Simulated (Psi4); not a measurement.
## C₆H₁₄: single-point calculation

C₆H₁₄, multiplicity 3, computed with B3LYP/6-31G*, UKS (Psi4 1.11).

The run did not end well. The geometry is that of the parent species in another charge or spin state. The geometry comes from this level: PBE0-D4/def2-TZVP.

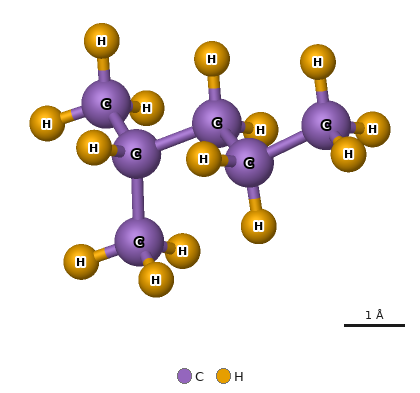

*The structure as given in the input (ball-and-stick view, seen at a tilt).*

Bond lengths as drawn: C–C 1.52 to 1.53 Å and C–H 1.09 to 1.10 Å.

**Input file (job.json)**
```
{
  "schema_name": "qcschema_input",
  "schema_version": 1,
  "molecule": {
    "schema_name": "qcschema_molecule",
    "schema_version": 2,
    "symbols": ["C", "C", "C", "C", "C", "C", "H", "H", "H", "H", "H", "H", "H", "H", "H", "H", "H", "H", "H", "H"],
    "geometry": [5.19857988, -1.0702086, -0.39440474, 2.59808996, -1.05762302, 0.82152064, 0.7148456, 0.56472576, -0.61871523, -1.88333885, 0.8156058, 0.60750915, -3.49374456, 2.71224832, -0.83452195, -3.2443385, -1.71093914, 0.80872719, 5.11144461, -1.79986965, -2.32630955, 6.5273597, -2.2466387, 0.66028921, 5.98591537, 0.83845258, -0.48881546, 2.74395792, -0.36203373, 2.76822201, 1.89989285, -2.99984574, 0.95680613, 0.47972587, -0.19401818, -2.53703291, 1.51915083, 2.4611793, -0.85455305, -1.60050354, 1.54643848, 2.53032438, -5.33596297, 2.97327619, 0.06260663, -2.57074563, 4.55722573, -0.94240642, -3.82695996, 2.0630518, -2.77064085, -2.20368522, -3.06672314, 1.96421913, -5.11461935, -1.47757686, 1.65385051, -3.50502622, -2.54672721, -1.06665591],
    "molecular_charge": 0,
    "molecular_multiplicity": 3,
    "fix_symmetry": "c1",
    "fix_com": true,
    "fix_orientation": true
  },
  "driver": "energy",
  "model": {
    "method": "b3lyp",
    "basis": "6-31G*"
  },
  "keywords": {
    "reference": "uks",
    "puream": false,
    "e_convergence": 1e-09,
    "d_convergence": 1e-08,
    "scf_type": "pk",
    "dft_radial_points": 99,
    "dft_spherical_points": 590,
    "maxiter": 100,
    "scf_properties": ["DIPOLE", "QUADRUPOLE", "LOWDIN_CHARGES"]
  }
}
```

Hardware: 1 thread of Intel Xeon @ 2.50GHz (Skylake/Cascade Lake), 12 GiB of memory available, shared host.

Command:
```bash
psi4 --qcschema job.json -n 1 --memory 2200MB
```

**File result.json**
```
{
 "driver": "energy",
 "model": {
  "method": "b3lyp",
  "basis": "6-31G*"
 }
}
```

**What the run reported**

```csv
quantity,value
outcome,stopped at the time limit
wall time,5.8 min
peak memory,0.78 GiB
```

**Diagnosis**

The run was cut off by its time limit, so the output is incomplete.
